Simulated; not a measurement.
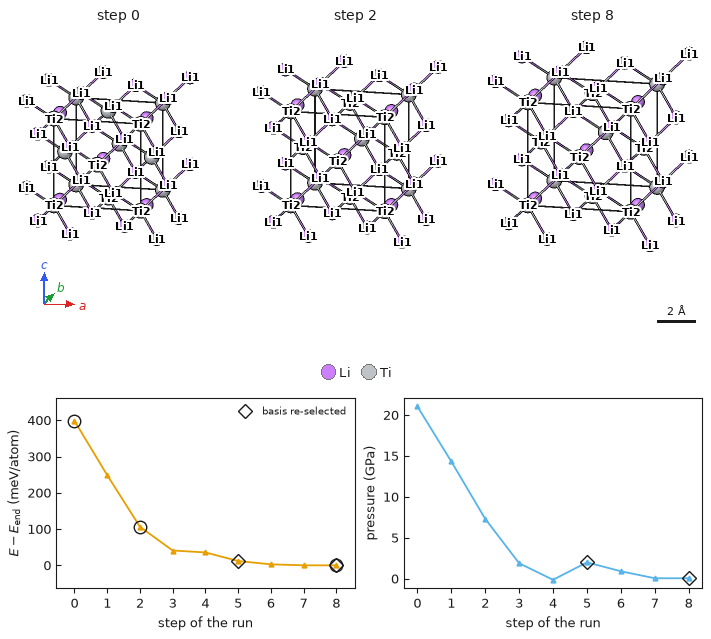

Frames of a relaxation of a crystal of LiTi (a generated structure, set up in F-43m) (coarse preliminary run), marked on the history of the run. A ball-and-stick model of the conventional cell (4 times the calculation's cell), seen slightly off an axis. Lengths and directions refer to the drawn axes.

Method: DFT PBE, scalar-relativistic, plane waves, PAW. (plane-wave cutoff 420 eV; k-point mesh 6 × 6 × 6; occupations gaussian; smearing width 0.1 eV; no spin polarisation; cell and atoms relaxed; force threshold 0.04 eV/Å; at most 70 steps)

> What happens along the run?

The energy falls by 398 meV per atom in 6 accepted moves (8 points after the start). All forces vanish by symmetry, so only the cell relaxes. The pressure goes from 21.06 to 0.06 GPa. The SCF was repeated twice at an unchanged geometry on a basis and grid sized afresh for the cell, which shifted the energy by 23.7 meV per atom at most. The atoms keep their places relative to the cell (all moves are under 0.005 Å). Cell: a = b = c 4.727 → 5.606 Å (+18.6 %). Volume +66.7 %. Among the contacts that change: Li1–Ti2 2.047 → 2.427 Å. The space group stays F-43m (No. 216). Energy changes below include the shifts from bases selected anew. From step 0 to 2: volume +26.8 %, energy −292 meV per atom. From step 2 to 8: volume +31.5 %, energy −106 meV per atom.

```json
{"step": "0", "E − E(0), meV/atom": "0.00", "pressure, GPa": "21.06", "volume, Å³/atom": "13.206", "note": ""}
{"step": "1", "E − E(0), meV/atom": "-149.75", "pressure, GPa": "14.33", "volume, Å³/atom": "14.579", "note": ""}
{"step": "2", "E − E(0), meV/atom": "-292.11", "pressure, GPa": "7.32", "volume, Å³/atom": "16.741", "note": ""}
{"step": "3", "E − E(0), meV/atom": "-357.50", "pressure, GPa": "1.90", "volume, Å³/atom": "19.072", "note": ""}
{"step": "4", "E − E(0), meV/atom": "-362.78", "pressure, GPa": "-0.13", "volume, Å³/atom": "20.045", "note": ""}
{"step": "5", "E − E(0), meV/atom": "-386.45", "pressure, GPa": "2.00", "volume, Å³/atom": "20.045", "note": "same geometry, new basis"}
{"step": "6", "E − E(0), meV/atom": "-395.61", "pressure, GPa": "0.92", "volume, Å³/atom": "21.070", "note": ""}
{"step": "7", "E − E(0), meV/atom": "-398.34", "pressure, GPa": "0.06", "volume, Å³/atom": "22.019", "note": ""}
{"step": "8", "E − E(0), meV/atom": "-398.42", "pressure, GPa": "0.06", "volume, Å³/atom": "22.019", "note": "same geometry, new basis"}
```

Run time: the PBE cell relaxation behind this (2 atoms in its input) needed 7 s of wall time on one thread of Arm Neoverse V2, with a peak memory of 0.29 GiB. The command was `dft run input.yaml --threads 1 --pin off --max-ram 2560MiB --backend cpu --events-out ev --progress --plain --runs-dir out`. The host was shared, so the time is rough. The program was a development build.
